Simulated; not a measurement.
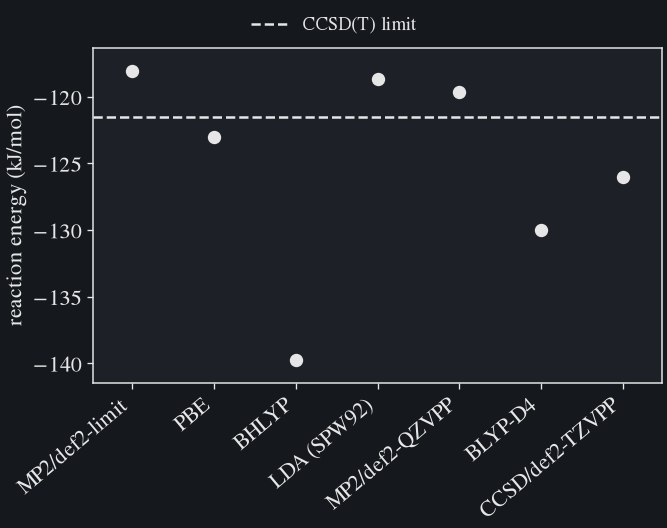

Electronic reaction energy of CH₃Cl₂ISi (C[Si](Cl)(Cl)I) + HF (F) → SiICl₂F (F[Si](Cl)(Cl)I) + CH₄ (C) (SMILES in brackets) at several levels (functionals in def2-TZVPP unless a basis is named), isolated molecules at PBE0-D4 triple-zeta geometries, minima by their frequencies, no zero-point or thermal terms. The line is frozen-core CCSD(T) at the basis limit (MP2 extrapolated from triple and quadruple zeta, plus CCSD(T) less MP2 in a smaller set). No dispersion term is added to PBE and BHLYP. The distance of MP2/def2-QZVPP and CCSD/def2-TZVPP to the limit includes basis error. Core potentials past Kr.

What range do the values span, the line included?

From −139.8 kJ/mol (BHLYP) to −118.1 kJ/mol (MP2/def2-limit).

Give the values.

```
          level  kJ/mol  less CCSD(T) limit
 MP2/def2-limit  −118.1                 3.4
            PBE  −123.0                −1.5
          BHLYP  −139.8               −18.3
    LDA (SPW92)  −118.6                 2.9
 MP2/def2-QZVPP  −119.6                 1.9
        BLYP-D4  −130.0                −8.4
CCSD/def2-TZVPP  −126.0                −4.5
  CCSD(T) limit  −121.5                 0.0
```

Caveats: outer-core shells are correlated without core-valence functions, which makes the correlated values less sure; spin-orbit coupling is left out, and with I it can shift these values.
